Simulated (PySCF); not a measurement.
## Co⁺: atomic calculation

- system: Co⁺, configuration 1s2 2s2 2p6 3s2 3p6 3d7 4s1, multiplicity 5.
- method: unrestricted r2SCAN, def2-QZVPPD, non-relativistic, point nucleus (PySCF)

## Log (extracts)
```
damping factor = 0
level_shift factor = 0
DIIS = <class 'pyscf.scf.diis.CDIIS'>
diis_start_cycle = 1
diis_space = 10
diis_damp = 0
SCF conv_tol = 1e-09
SCF conv_tol_grad = None
number electrons alpha = 15  beta = 11
XC functionals = R2SCAN
    J. W. Furness, A. D. Kaplan, J. Ning, J. P. Perdew, and J. Sun.,  J. Phys. Chem. Lett. 11, 8208-8215 (2020)
    J. W. Furness, A. D. Kaplan, J. Ning, J. P. Perdew, and J. Sun.,  J. Phys. Chem. Lett. 11, 9248-9248 (2020)
    J. W. Furness, A. D. Kaplan, J. Ning, J. P. Perdew, and J. Sun.,  J. Phys. Chem. Lett. 11, 8208-8215 (2020)
    J. W. Furness, A. D. Kaplan, J. Ning, J. P. Perdew, and J. Sun.,  J. Phys. Chem. Lett. 11, 9248-9248 (2020)
cycle= 1 E= -1382.42742963757  delta_E= -0.013  |g|= 0.113  |ddm|= 0.241
cycle= 2 E= -1382.42375930858  delta_E= 0.00367  |g|= 0.187  |ddm|= 0.156
cycle= 3 E= -1382.43002801206  delta_E= -0.00627  |g|= 0.00433  |ddm|= 0.067
cycle= 4 E= -1382.43003457624  delta_E= -6.56e-06  |g|= 0.00145  |ddm|= 0.00834
cycle= 5 E= -1382.4300351249  delta_E= -5.49e-07  |g|= 8.23e-05  |ddm|= 0.00231
cycle= 6 E= -1382.43003512881  delta_E= -3.91e-09  |g|= 3.67e-06  |ddm|= 0.000237
cycle= 7 E= -1382.43003512882  delta_E= -1.68e-11  |g|= 3.54e-07  |ddm|= 2.47e-05
converged SCF energy = -1382.43003512882  <S^2> = 6.0009706  2S+1 = 5.0003882
```

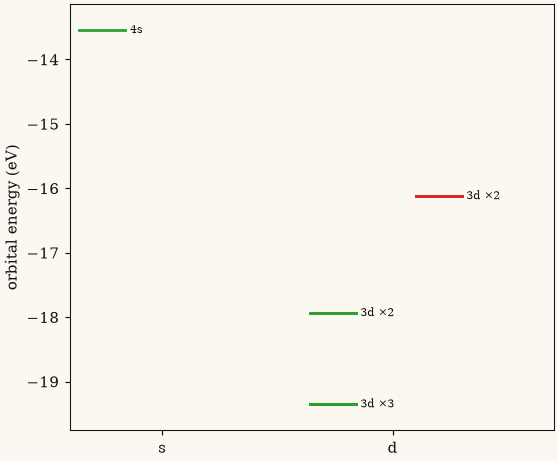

Figure 1. Orbital energies of the mean field, from the top down to −19.4 eV, by angular momentum, α spin at the left of each column and β at the right; ×n counts the orbitals under one label. The highest filled orbital is 4s α at −13.5 eV, the lowest empty one d β at −13.2 eV.

## The input
```python
from pyscf import gto, scf, dft, mp, cc
import basis_set_exchange as bse
mol = gto.M(atom="Co 0 0 0", charge=1, spin=4, symmetry="D2h",
            basis=gto.basis.parse(bse.get_basis("def2-QZVPPD", elements=["Co"], fmt="nwchem", header=False)))
mf = dft.UKS(mol, xc="R2SCAN")
mf.irrep_nelec = {'Ag': (6, 4), 'B1g': (1, 1), 'B2g': (1, 0), 'B3g': (1, 0), 'B1u': (2, 2), 'B2u': (2, 2), 'B3u': (2, 2)}
mf.kernel()
```

The script is an equivalent of what the driver set up; the driver started from orbitals of its own, so the log can be shorter than this script's would be, and it computed the properties (radii, ⟨L²⟩, response) afterwards. It held the occupations shell by shell, which the script's counts by irreducible representation don't always enforce.

The run was one of a batch that the task file lists, launched with:
```bash
OMP_NUM_THREADS=1 python <driver script> TASK.json OUT
```

## Key numbers

```
      quantity                      value
       outcome                  converged
  total energy         −1382.4300 hartree
kinetic energy          1380.2954 hartree
          ⟨S²⟩                      6.001
          ⟨L²⟩                      12.02
SCF iterations                          7
      hardware  1 CPU thread, shared host
      CPU time    2.7 s (integrals apart)
```

## Notes

This is not the ground configuration of the species.
